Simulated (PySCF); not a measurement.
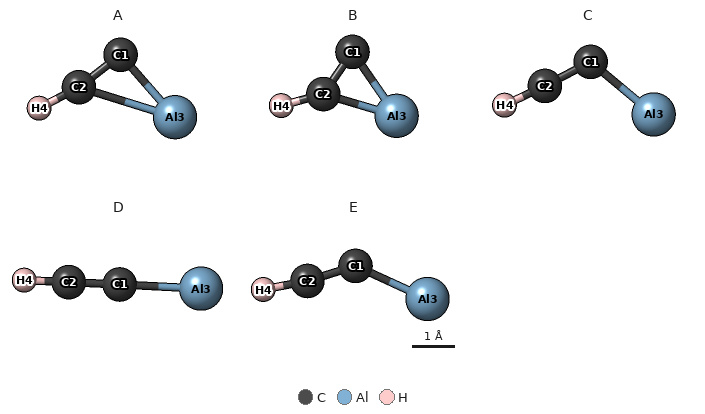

5 geometries from one relaxation of C₂HAl, in shuffled order. Style: ball-and-stick. Shown face on.

It is one of the separated reactants of a reaction.

All numbers below come from RKS PBE-D4/def2-SVP, density fitting in PySCF. 

**Order the frames from highest to lowest energy.**

B, A, C, E, D. They are steps 0, 3, 9, 14, 25, at +179.8 kJ/mol, +33.9 kJ/mol, +17.6 kJ/mol, +10.9 kJ/mol relative to the last. After 25 geometry steps the energy has fallen by 179.8 kJ/mol. The largest move after the best rigid fit is that of Al3, 1.06 Å. Largest moves by element: Al 1.06 Å, C 0.98 Å, H 0.69 Å. Some distances before and after: C2–Al3 1.878 → 3.221 Å, C1–Al3 1.878 → 1.982 Å, C1–C2 1.267 → 1.239 Å, C2–H4 1.060 → 1.084 Å. Bonds break, among them: C2–Al3 (1.88 → 3.22 Å). Among the angles between lasting bonds that change: C2–C1–Al3 70.3° → 179.7°, C1–C2–H4 136.4° → 180.0°. The run took 52 s on 2 threads of Arm Neoverse V1, on a shared host.
